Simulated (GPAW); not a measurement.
## Fe3Ge (Pm-3m): the Ge K absorption edge

What does one-electron theory with a core hole give for the Ge K edge of Fe3Ge (Pm-3m)?

Program: GPAW 26.7.0. Level of theory: X-ray absorption from dipole matrix elements to empty bands, plane-wave PAW LDA. Results are calculated unless marked as measured.

**1. The starting structure**

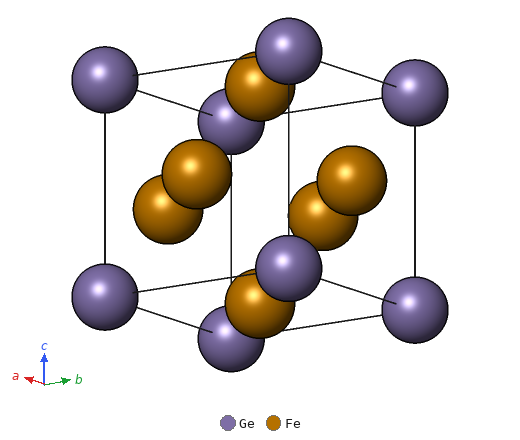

The starting structure, seen from a free direction (germanium purple, iron orange). Some periodic images of atoms are drawn too.

Structure file:

```cif
data_structure
_symmetry_space_group_name_H-M 'P 1'
_symmetry_Int_Tables_number 1
_cell_length_a 3.6605
_cell_length_b 3.6605
_cell_length_c 3.6605
_cell_angle_alpha 90.000
_cell_angle_beta 90.000
_cell_angle_gamma 90.000
_cell_volume 49.05
loop_
_atom_site_label
_atom_site_type_symbol
_atom_site_fract_x
_atom_site_fract_y
_atom_site_fract_z
_atom_site_occupancy
Ge1 Ge 0.00000 0.00000 0.00000 1
Fe2 Fe 0.50000 0.00000 0.50000 1
Fe3 Fe 0.50000 0.50000 0.00000 1
Fe4 Fe 0.00000 0.50000 0.50000 1
```

**2. Ground state of the crystal**

A plain self-consistent run shows whether there is a gap and which moments survive; both decide the set-up of the core-hole run.

Input file scf.py:

```python
import numpy as np
from ase import Atoms
from ase.parallel import parprint, paropen
from gpaw import GPAW, PW, FermiDirac, Mixer, MixerDif, setup_paths
from gpaw.test import gen
setup_paths.insert(0, '.')
gen('Ge', name='nch1s', xcname='LDA', corehole=(1, 0, 0), write_xml=True)
from gpaw.mpi import world
world.barrier()

atoms = Atoms('GeFe3',
    cell=[[3.66050052, 0, 0],
     [0, 3.66050052, 0],
     [0, 0, 3.66050052]],
    scaled_positions=[[0, 0, 0],
     [0.5, 0, 0.5],
     [0.5, 0.5, 0],
     [0, 0.5, 0.5]],
    magmoms=[0.0, 4.0, 4.0, 4.0],
    pbc=True)
atoms.calc = calc = GPAW(legacy_gpaw=True, mode=PW(430), xc='LDA', setups={0: 'nch1s'},
    kpts={'size': (7, 7, 7), 'gamma': True}, occupations=FermiDirac(0.05),
    charge=0, mixer=MixerDif(0.05, 8, 50), maxiter=150,
    convergence={'density': 0.0001}, txt='scf.txt')
energy = atoms.get_potential_energy() + calc.get_reference_energy()
ef = calc.get_fermi_level()
out = dict(energy=energy, fermi=ef, forces=atoms.get_forces().tolist(), magmoms=atoms.get_magnetic_moments().tolist())
parprint(f'all-electron energy {energy:.4f} eV, Fermi level {ef:.4f} eV')
ev = np.array([[calc.get_eigenvalues(k, s) for k in range(len(calc.get_ibz_k_points()))] for s in range(calc.get_number_of_spins())])
out['homo'], out['lumo'], out['counts'] = ev[ev < ef].max(), ev[ev > ef].min(), sorted(set((ev < ef).sum((0, 2)).tolist()))
out['filled'] = (ev[:, 0] < ef).sum(1).tolist()
import json
with paropen('out.json', 'w') as f:
    json.dump(out, f)
```

Launch:

```console
$ OMP_NUM_THREADS=1 mpirun -n 4 gpaw python scf.py
```

Numbers of over 12 decimals in the logs are rounded to 6 here.

What it wrote:

```text
Input parameters:
  convergence: {density: 0.0001}
  kpts: {gamma: True,
         size: (7, 7, 7)}
  maxiter: 150
  mixer: {backend: pulay,
          beta: 0.05,
          method: difference,
          nmaxold: 8,
          weight: 50}
  mode: {ecut: 430.0,
         name: pw}
  occupations: {fixmagmom: False,
                name: fermi-dirac,
                width: 0.05}
  setups: {0: nch1s}

Initialize ...

[... PAW data sets ...]

Reference energy: -160691.635829  # eV

Spin-polarized calculation.
Initial magnetic moment: 12.000000

[... convergence settings ...]
Symmetries present (total): 48
  [... symmetry matrices ...]

343 k-points: 7 x 7 x 7 Monkhorst-Pack grid
20 k-points in the irreducible part of the Brillouin zone
       k-points in crystal coordinates                weights
   0:     0.00000000    0.00000000    0.00000000          1/343
   1:     0.14285714    0.00000000    0.00000000          6/343
   2:     0.14285714    0.14285714    0.00000000         12/343
   3:     0.14285714    0.14285714    0.14285714          8/343
   4:     0.28571429    0.00000000    0.00000000          6/343
   5:     0.28571429    0.14285714    0.00000000         24/343
   6:     0.28571429    0.14285714    0.14285714         24/343
   7:     0.28571429    0.28571429    0.00000000         12/343
   8:     0.28571429    0.28571429    0.14285714         24/343
   9:     0.28571429    0.28571429    0.28571429          8/343
          ...
  19:     0.42857143    0.42857143    0.42857143          8/343

Wave functions: Plane wave expansion
  Cutoff energy: 430.000 eV
  Number of coefficients (min, max): 979, 1021
  Pulay-stress correction: 0.000000 eV/Ang^3 (de/decut=0.000000)
  Using FFTW library
  Wavefunction extrapolation:
    Improved wavefunction reuse through dual PAW basis

Occupation numbers: Fermi-Dirac:
  width: 0.0500  # eV

Eigensolver
   Davidson(niter=2)

Densities:
  Coarse grid: 18*18*18 grid
  Fine grid: 36*36*36 grid
  Total Charge: 0.000000

Density mixing:
  Method: difference
  Backend: pulay
  Linear mixing parameter: 0.05
  old densities: 8
  Width of damping distribution: 1.1
  Damping of long wavelength oscillations: 50

[... Hamiltonian set-up ...]
Number of atoms: 4
Number of atomic orbitals: 31
Number of bands in calculation: 28
Number of valence electrons: 28
Bands to converge: occupied

... initialized

Initializing position-dependent things.

Density initialized from atomic densities
Creating initial wave functions:
  28 bands from LCAO basis set

Positions:
   0 Ge     0.000000    0.000000    0.000000    ( 0.0000,  0.0000,  0.0000)
   1 Fe     1.830250    0.000000    1.830250    ( 0.0000,  0.0000,  4.0000)
   2 Fe     1.830250    1.830250    0.000000    ( 0.0000,  0.0000,  4.0000)
   3 Fe     0.000000    1.830250    1.830250    ( 0.0000,  0.0000,  4.0000)

Unit cell:
           periodic     x           y           z      points  spacing
  1. axis:    yes    3.660501    0.000000    0.000000    18     0.2034
  2. axis:    yes    0.000000    3.660501    0.000000    18     0.2034
  3. axis:    yes    0.000000    0.000000    3.660501    18     0.2034

  Lengths:   3.660501   3.660501   3.660501
  Angles:   90.000000  90.000000  90.000000

Effective grid spacing dv^(1/3) = 0.2034

iter:   1   -34.357364                   +12.0203
iter:   2   -35.444997   -0.53  -1.37    +9.1617
iter:   3   -35.677447   -1.29  -1.37    +6.5864
iter:   4   -35.635837   -1.45  -1.49    +6.4609
iter:   5   -35.702861   -2.07  -1.76    +6.3179
iter:   6   -35.671800   -1.75  -1.64    +6.2963
iter:   7   -35.717791   -2.56  -1.89    +6.2804
iter:   8   -35.635530   -2.02  -1.70    +6.2932
iter:   9   -35.636096   -3.19  -2.66    +6.2834
iter:  10   -35.635930c  -3.81  -2.74    +6.2769
iter:  11   -35.635948c  -4.25  -2.90    +6.2736
iter:  12   -35.636354c  -4.32  -3.06    +6.2732
iter:  13   -35.636330c  -4.90  -3.03    +6.2717
iter:  14   -35.636195c  -5.10  -3.03    +6.2677
iter:  15   -35.636226c  -5.49  -3.19    +6.2677
iter:  16   -35.636112c  -5.34  -3.14    +6.2678
iter:  17   -35.636068c  -5.16  -3.39    +6.2679
iter:  18   -35.636064c  -6.08  -4.34c   +6.2680
iter:  19   -35.636069c  -6.50  -4.29c   +6.2674
iter:  20   -35.636067c  -6.68  -4.14c   +6.2686
iter:  21   -35.636066c  -7.17  -4.63c   +6.2690
iter:  22   -35.636066c  -7.50c -4.71c   +6.2693

Converged after 22 iterations.

Dipole moment: (-0.000000, 0.000000, -0.000000) |e|*Ang

Total magnetic moment: (0.000000, 0.000000, 6.269272)
Local magnetic moments:
   0 Ge ( 0.000000,  0.000000, -0.067652)
   1 Fe ( 0.000000,  0.000000,  2.088903)
   2 Fe ( 0.000000,  0.000000,  2.088903)
   3 Fe ( 0.000000,  0.000000,  2.088903)

Energy contributions relative to reference atoms: (reference = -160691.635829)

Kinetic:        +30.296785
Potential:      -24.640224
External:        +0.000000
XC:             -41.650032
Entropy (-ST):   -0.030043
Local:           +0.372426
SIC:             +0.000000
--------------------------
Free energy:    -35.651088
Extrapolated:   -35.636066

Spin contamination: 0.185168 electrons
Showing only first 2 kpts
                      Up                     Down
 Kpt  Band  Eigenvalues  Occupancy  Eigenvalues  Occupancy
  0    12      9.12317    1.00000     10.40542    0.17584
  0    13      9.13205    1.00000     11.47829    0.00000
  0    14      9.13205    1.00000     11.47829    0.00000
  0    15      9.77717    0.99998     11.79161    0.00000

  1    12      9.13063    1.00000     10.77434    0.00013
  1    13      9.25980    1.00000     11.37513    0.00000
  1    14      9.25980    1.00000     11.47736    0.00000
  1    15      9.67378    1.00000     11.66950    0.00000

Fermi level: 10.32818

No gap
No difference between direct/indirect transitions

Forces in eV/Ang:
  0 Ge   -0.00000    0.00000   -0.00000
  1 Fe    0.00000   -0.00000    0.00000
  2 Fe    0.00000    0.00000   -0.00000
  3 Fe   -0.00000    0.00000    0.00000
Scalar-relativistic atomic LDA calculation for Ge (Germanium, Z=32)
Core hole in 1s state (1s occupation: 2.0)
600 radial gridpoints.
|------------------------------------------------|
|------------------------------------------------|
[... the atom generator's iteration count ...]

Energy contributions:
-------------------------
Kinetic:    +2131.696277
XC:           -76.507741
Potential:  -4150.554705
-------------------------
Total:      -2095.366170

state      eigenvalue         ekin         rmax
-----------------------------------------------
1s^2.0 :  -401.842866   515.090131        0.031
2s^2.0 :   -50.305902    98.964053        0.176
2p^6.0 :   -44.029760    96.564637        0.141
3s^2.0 :    -6.161413    22.614711        0.543
3p^6.0 :    -4.240727    20.252387        0.543
3d^10.0:    -1.086330    14.971427        0.502
4s^2.0 :    -0.438785     2.517022        1.731
4p^2.0 :    -0.148734     1.354017        2.197
-----------------------------------------------
(units: Bohr and Hartree)

Generating PAW setup
Kinetic energy of the core from tauc = 2147.271331364656
Cutoffs:
rc(s)=1.900
rc(p)=1.900
rc(d)=1.900
rc(vbar)=1.710
rc(comp)=1.900
rc(nct)=1.900

Kinetic energy of the core states: 2123.954199
Charge: 0.0
Core electrons: 28.0
Valence electrons: 4.0
Pseudo-core charge: 2.362372
Shape function alpha=2.770
Pseudo-electron charge 6.607509
state    eigenvalue         norm
--------------------------------
4s(2) :    -0.438785     1.111852
*s    :     0.561215
4p(2) :    -0.148734     1.010717
*p    :     0.851266
*d    :     0.000000
--------------------------------

Diagonalizing with gridspacing h=0.050

state   all-electron     PAW
-------------------------------
4s:      -0.438785    -0.439067
4p:      -0.148734    -0.148919
*d:                    0.033272
*f:                    0.068661
-------------------------------
all-electron energy -160727.2719 eV, Fermi level 10.3282 eV
```

It took 14 s on 4 MPI ranks of Arm Neoverse V1, shared host; peak memory 0.21 GiB.

The mesh shows no gap, so the system is treated as a metal and the core electron is put at the Fermi level (neutral cell).

Site moments (μB): -0.07, 2.09, 2.09, 2.09.

**3. Spectrum without a core hole, **

This cheap baseline ignores the attraction of the hole: it shows the absorber's empty states as they are in the ground state. The data set with a hole of occupation 0 only carries the core orbital.

Input file xas.py:

```python
import numpy as np
from ase import Atoms
from ase.parallel import parprint, paropen
from gpaw import GPAW, PW, FermiDirac, Mixer, MixerDif, setup_paths
from gpaw.test import gen
setup_paths.insert(0, '.')
gen('Ge', name='nch1s', xcname='LDA', corehole=(1, 0, 0), write_xml=True)
from gpaw.mpi import world
world.barrier()

atoms = Atoms('GeFe3',
    cell=[[3.66050052, 0, 0],
     [0, 3.66050052, 0],
     [0, 0, 3.66050052]],
    scaled_positions=[[0, 0, 0],
     [0.5, 0, 0.5],
     [0.5, 0.5, 0],
     [0, 0.5, 0.5]],
    magmoms=[0.0, 4.0, 4.0, 4.0],
    pbc=True)
atoms.calc = calc = GPAW(legacy_gpaw=True, mode=PW(430), xc='LDA', setups={0: 'nch1s'},
    kpts={'size': (9, 9, 9), 'gamma': True}, occupations=FermiDirac(0.1),
    charge=0, mixer=MixerDif(0.05, 8, 50), maxiter=150,
    convergence={'density': 0.0001}, txt='scf.txt')
energy = atoms.get_potential_energy() + calc.get_reference_energy()
ef = calc.get_fermi_level()
out = dict(energy=energy, fermi=ef, forces=atoms.get_forces().tolist(), magmoms=atoms.get_magnetic_moments().tolist())
parprint(f'all-electron energy {energy:.4f} eV, Fermi level {ef:.4f} eV')
ev = np.array([[calc.get_eigenvalues(k, s) for k in range(len(calc.get_ibz_k_points()))] for s in range(calc.get_number_of_spins())])
out['homo'], out['lumo'], out['counts'] = ev[ev < ef].max(), ev[ev > ef].min(), sorted(set((ev < ef).sum((0, 2)).tolist()))
out['filled'] = (ev[:, 0] < ef).sum(1).tolist()

from ase.units import Ha
from gpaw.xas import dipole_matrix_elements
nb = int(calc.get_number_of_electrons() / 2) + 47
top = nb
nscf = calc.fixed_density(kpts={'size': (5, 5, 5), 'gamma': True},
    convergence={'eigenstates': 1.0}, txt='nscf.txt')
nscf.diagonalize_full_hamiltonian(nbands=nb)
cell = atoms.cell.array
ops = [cell.T @ U.T @ np.linalg.inv(cell.T) for U in nscf.wfs.kd.symmetry.op_scc]
E = np.arange(-25, 34, 0.1)
fwhm = np.interp(E, [4, 25], [1.96, 3.5])
Y, X, zero, highest = 0, 0, 1e9, 1e9
for spin in range(nscf.get_number_of_spins()):
    wfs = nscf.wfs
    A = dipole_matrix_elements(wfs.setups[0])
    eps = np.zeros((wfs.kd.nibzkpts, nb))
    d = np.zeros((3, A.shape[1], wfs.kd.nibzkpts, nb), complex)
    for kpt in wfs.kpt_u:
        if kpt.s == spin and 0 in kpt.P_ani:
            eps[kpt.k] = kpt.eps_n * Ha
            d[:, :, kpt.k] = (kpt.weight * wfs.nspins / 2) ** 0.5 * np.inner(A, kpt.P_ani[0])
    world.sum(eps)
    world.sum(d)
    T = np.einsum('amkn,bmkn->abkn', d, d.conj()).real
    T = sum(np.einsum('ai,ijkn,bj->abkn', R, T, R) for R in ops) / len(ops)
    empty = eps > ef
    zero, highest = min(zero, eps[empty].min()), min(highest, eps[:, top - 1].min())
    lines = [(eps, T, empty)] if spin == 0 else lines + [(eps, T, empty)]
for eps, T, empty in lines:
    f = np.einsum('aakn->akn', T).reshape(3, -1)
    x = eps.ravel() - zero
    w = np.interp(x, E, fwhm) / 2.35482
    g = np.exp(-0.5 * ((E[:, None] - x) / w) ** 2) / (w * (2 * np.pi) ** 0.5)
    Y = Y + (f * empty.ravel()) @ g.T
    X = X + (f * ~empty.ravel()) @ g.T
out.update(E=E.round(2).tolist(), xas=Y.tolist(), xes=X.tolist(), zero=zero, valid=highest - zero, nk=len(eps), nb=nb)
for i in range(0, len(E), 10):
    parprint(f'{E[i]:7.2f}', *(f'{v:10.3e}' for v in Y[:, i]))
import json
with paropen('out.json', 'w') as f:
    json.dump(out, f)
```

Launch:

```console
$ OMP_NUM_THREADS=1 mpirun -n 4 gpaw python xas.py
```

What it wrote:

```text
Input parameters:
  convergence: {density: 0.0001}
  kpts: {gamma: True,
         size: (9, 9, 9)}
  maxiter: 150
  mixer: {backend: pulay,
          beta: 0.05,
          method: difference,
          nmaxold: 8,
          weight: 50}
  mode: {ecut: 430.0,
         name: pw}
  occupations: {fixmagmom: False,
                name: fermi-dirac,
                width: 0.1}
  setups: {0: nch1s}

Initialize ...

[...]
SIC:             +0.000000
--------------------------
Free energy:    -35.542964
Extrapolated:   -35.487279

Spin contamination: 0.179027 electrons
Showing only first 2 kpts
                      Up                     Down
 Kpt  Band  Eigenvalues  Occupancy  Eigenvalues  Occupancy
[...]
1    14      9.19802    0.99998     11.44314    0.00001
  1    15      9.56818    0.99927     11.56956    0.00000

Fermi level: 10.28982

No gap
No difference between direct/indirect transitions
[key lines of the parts left out:]
Converged after 4 iterations.
Dipole moment: (-0.000000, -0.000000, 0.000000) |e|*Ang
```

Elapsed: 36 s, on 4 MPI ranks; peak memory 0.2 GiB.

The run ended with an error.

The program stopped, so this step gives no result.

**4. Reference energy of the supercell**

The photon energy needs a difference of total energies, so the cell and mesh of the coming hole run are first run without a hole.

Edit scf.py of step 2 so:

```diff
@@ -10,14 +10,42 @@
 
-atoms = Atoms('GeFe3',
-    cell=[[3.66050052, 0, 0],
-     [0, 3.66050052, 0],
-     [0, 0, 3.66050052]],
+atoms = Atoms('Ge8Fe24',
+    cell=[[7.32100104, 0, 0],
+     [0, 7.32100104, 0],
+     [0, 0, 7.32100104]],
     scaled_positions=[[0, 0, 0],
+     [0, 0, 0.5],
+     [0, 0.5, 0],
+     [0.5, 0, 0],
+     [0, 0.5, 0.5],
      [0.5, 0, 0.5],
      [0.5, 0.5, 0],
-     [0, 0.5, 0.5]],
-    magmoms=[0.0, 4.0, 4.0, 4.0],
+     [0.5, 0.5, 0.5],
+     [0.25, 0, 0.25],
+     [0.25, 0, 0.75],
+     [0.25, 0.5, 0.25],
+     [0.75, 0, 0.25],
+     [0.25, 0.5, 0.75],
+     [0.75, 0, 0.75],
+     [0.75, 0.5, 0.25],
+     [0.75, 0.5, 0.75],
+     [0.25, 0.25, 0],
+     [0.25, 0.25, 0.5],
+     [0.25, 0.75, 0],
+     [0.75, 0.25, 0],
+     [0.25, 0.75, 0.5],
+     [0.75, 0.25, 0.5],
+     [0.75, 0.75, 0],
+     [0.75, 0.75, 0.5],
+     [0, 0.25, 0.25],
+     [0, 0.25, 0.75],
+     [0, 0.75, 0.25],
+     [0.5, 0.25, 0.25],
+     [0, 0.75, 0.75],
+     [0.5, 0.25, 0.75],
+     [0.5, 0.75, 0.25],
+     [0.5, 0.75, 0.75]],
+    magmoms=[0.0, 0.0, 0.0, 0.0, 0.0, 0.0, 0.0, 0.0, 4.0, 4.0, 4.0, 4.0, 4.0, 4.0, 4.0, 4.0, 4.0, 4.0, 4.0, 4.0, 4.0, 4.0, 4.0, 4.0, 4.0, 4.0, 4.0, 4.0, 4.0, 4.0, 4.0, 4.0],
     pbc=True)
 atoms.calc = calc = GPAW(legacy_gpaw=True, mode=PW(430), xc='LDA', setups={0: 'nch1s'},
-    kpts={'size': (7, 7, 7), 'gamma': True}, occupations=FermiDirac(0.05),
+    kpts={'size': (3, 3, 3), 'gamma': True}, occupations=FermiDirac(0.1),
     charge=0, mixer=MixerDif(0.05, 8, 50), maxiter=150,
```

Launch:

```console
$ OMP_NUM_THREADS=1 mpirun -n 4 gpaw python scf.py
```

What it wrote:

```text
Input parameters:
  convergence: {density: 0.0001}
  kpts: {gamma: True,
         size: (3, 3, 3)}
  maxiter: 150
  mixer: {backend: pulay,
          beta: 0.05,
          method: difference,
          nmaxold: 8,
          weight: 50}
  mode: {ecut: 430.0,
         name: pw}
  occupations: {fixmagmom: False,
                name: fermi-dirac,
                width: 0.1}
  setups: {0: nch1s}

Initialize ...

[...]
4s(2) :    -0.438785     1.111852
*s    :     0.561215
4p(2) :    -0.148734     1.010717
*p    :     0.851266
*d    :     0.000000
--------------------------------

Diagonalizing with gridspacing h=0.050

state   all-electron     PAW
-------------------------------
4s:      -0.438785    -0.439067
4p:      -0.148734    -0.148919
*d:                    0.033272
*f:                    0.068661
-------------------------------
all-electron energy -1285818.1780 eV, Fermi level 10.2914 eV
[key lines of the parts left out:]
Converged after 28 iterations.
Dipole moment: (-0.000000, -0.000000, 0.000000) |e|*Ang
Free energy:   -285.583616
Fermi level: 10.29144
```

The job ended after 5.1 min (4 MPI ranks; peak memory 0.81 GiB; 21 min of CPU time).

Reference energy: -1285818.178 eV with the cores included.

(Continued in part 2 of 3.)

[Banner, clock and machine lines of the logs are left out without a mark of their own.]

[Logs are printed without paths, hosts, clocks, repeated set-up lines and the standing remarks that a program may print on its own settings, such as how far it seeks lower states.]

[Hosts, paths, dates, database ids (printed as entryN), source tags and the programs' standing remarks are cut or masked in the printed files.]

[Lists of maxima count a maximum above −3 eV only where it reaches 4 % of the highest in the window and stands out from its surroundings by 2 % of it (1.5 % where it reaches 55 %); shoulders and weaker maxima are passed over, and of the rest the first, up to two pre-edge ones and the few strongest are named.]
